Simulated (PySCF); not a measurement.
Single-point calculation, with input and output: BClO

The run: single-point calculation of BClO (boron chloride oxide), multiplicity 3. Method and program: SVWN5/def2-TZVPP, UKS (PySCF 2.14.0).

The geometry is that of the parent species in another charge or spin state. The geometry comes from this level: GFN2-xTB.

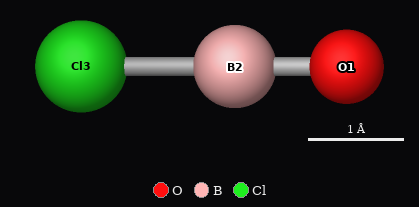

Figure 1. The structure (ball-and-stick view, seen at a tilt; atoms are numbered from 1 in the order of the input).

### Input (input.py)
```python
from pyscf import gto, dft

mol = gto.M(
    atom='''
O      1.926689     1.145552     1.184839
B      0.213690     0.125894     0.131279
Cl    -2.140379    -1.271427    -1.316119
''',
    basis='def2-tzvpp',
    charge=0,
    unit='bohr',
    max_memory=1860,
    spin=2,
    verbose=3,
)

mf = dft.UKS(mol, xc='svwn')
mf.grids.level = 5
mf.conv_tol = 1e-10
mf.kernel()
if not mf.converged:
    mf = mf.newton().run(mf.mo_coeff, mf.mo_occ)

e_final = mf.e_tot
print(f'total energy: {e_final:.8f} hartree')
```

Machine: 1 thread of Arm Neoverse V1, 24 GiB of memory available, shared host.

Run as:
```bash
OMP_NUM_THREADS=1 python input.py
```

### The program's output
```
WARN: HOMO -0.0656648394182903 >= LUMO -0.367182968461637

WARN: HOMO -0.0423206465768473 >= LUMO -0.0674877283259266

WARN: HOMO -0.0346083142580224 >= LUMO -0.269334303692685

WARN: HOMO -0.0878157821721727 >= LUMO -0.340443429667863

WARN: HOMO -0.0503654862235838 >= LUMO -0.321584788739512

WARN: HOMO -0.0483387021901551 >= LUMO -0.312124429145457

WARN: HOMO -0.0560506641548557 >= LUMO -0.319049016805921

WARN: HOMO -0.0562104288662647 >= LUMO -0.319246887263059

WARN: HOMO -0.0555874032470289 >= LUMO -0.318420751610642

WARN: HOMO -0.0553868835169755 >= LUMO -0.318086818064184

WARN: HOMO -0.0553822907020589 >= LUMO -0.318030042961637

WARN: HOMO -0.0553920586503288 >= LUMO -0.318035638468144

WARN: HOMO -0.0553876600388888 >= LUMO -0.318030490548839

WARN: HOMO -0.055391076755332 >= LUMO -0.318033715416576

WARN: HOMO -0.0553892014712343 >= LUMO -0.318032643118532

WARN: HOMO -0.0553893418092272 >= LUMO -0.318032826497313

WARN: HOMO -0.055389291809134 >= LUMO -0.318032816875704

converged SCF energy = -557.848492114259  <S^2> = 2.0022501  2S+1 = 3.0014997
total energy: -557.84849211 hartree
```

### Results in brief

- outcome: converged
- total energy: −557.848492 hartree
- basis functions: 104
- ⟨S²⟩: 2.002
- dipole moment: 1.96 D
- wall time: 17 s
- peak memory: 0.34 GiB
